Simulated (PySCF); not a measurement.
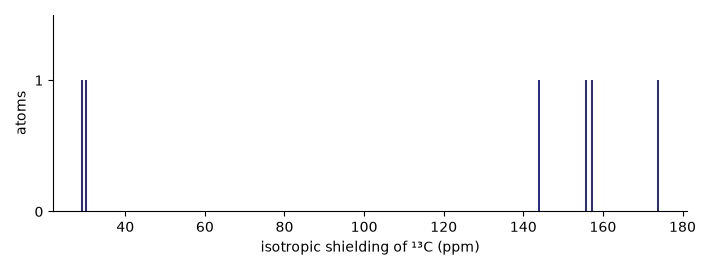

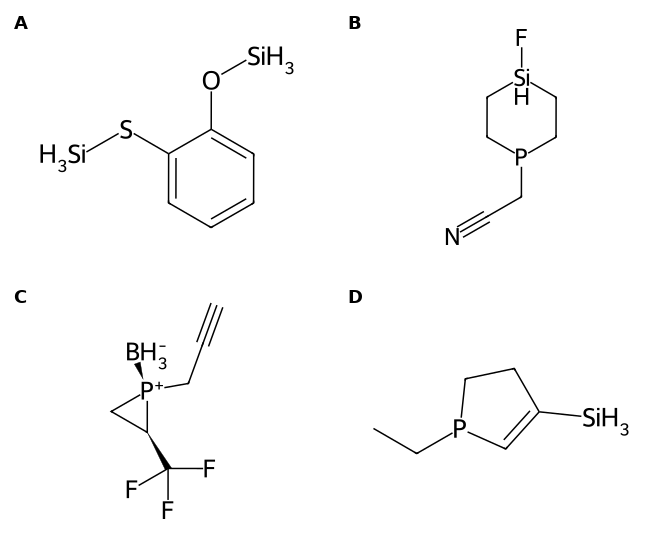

The sticks are computed shieldings of one of the molecules, for one fixed geometry (GFN2-xTB) with near-equal lines merged to their mean. Low shielding means a high chemical shift. Method: GIAO PBE0/pcSseg-1 NMR shielding, non-relativistic, gas phase (PySCF 2.14.0).

Which molecule gives this pattern?

Answer. D, `CCP1C=C([SiH3])CC1`. Its 6 C atoms give lines at 29.1, 30.2, 144.1, 155.8, 157.2, 173.8 ppm.

The geometry is semi-empirical. Around B, P, Si such bond lengths and angles can be off by a tenth of an ångström or more and by several degrees, and values that hang on the shape move with them.

Time and hardware: 4 timed runs behind this (PBE0/pcSseg-1 NMR shielding; inputs of 20 to 21 atoms) took 35 to 85 s of wall time each, on one thread of Arm Neoverse N1 or Arm Neoverse V2. The hosts were shared with other jobs, which can slow a run.
